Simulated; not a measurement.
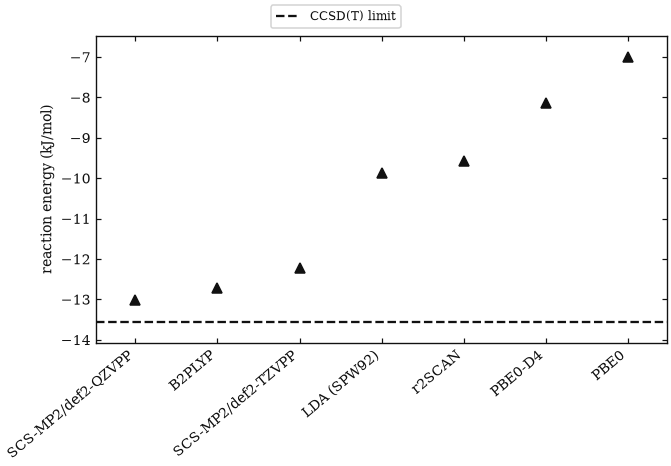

Electronic reaction energy of BH₂OCl (OBCl) + BH₂OF (OBF) → B₂H₃O₂F (OBOBF) + HCl (Cl) (SMILES in brackets) at several levels (functionals in def2-TZVPP unless a basis is named), isolated molecules at PBE0-D4 triple-zeta geometries, minima by their frequencies, no zero-point or thermal terms. The line is frozen-core CCSD(T) at the basis limit (MP2 extrapolated from triple and quadruple zeta, plus CCSD(T) less MP2 in a smaller set). B2PLYP holds a correlation term that converges slowly with the basis, so part of the distance to the limit is basis error. No dispersion term is added to B2PLYP, r2SCAN and PBE0. The distance of SCS-MP2/def2-QZVPP and SCS-MP2/def2-TZVPP to the limit includes basis error.

Question: Which level comes closest to the line (CCSD(T) limit), and which misses most?

Answer: Closest SCS-MP2/def2-QZVPP (−13.0 kJ/mol), against −13.6 kJ/mol; farthest PBE0 (−7.0 kJ/mol).

Question: Give the values.

Answer:
```tsv
level	kJ/mol	less CCSD(T) limit
SCS-MP2/def2-QZVPP	−13.0	0.5
B2PLYP	−12.7	0.8
SCS-MP2/def2-TZVPP	−12.2	1.3
LDA (SPW92)	−9.9	3.7
r2SCAN	−9.6	4.0
PBE0-D4	−8.1	5.4
PBE0	−7.0	6.6
CCSD(T) limit	−13.6	0.0
```

Note: one conformer of each flexible molecule.
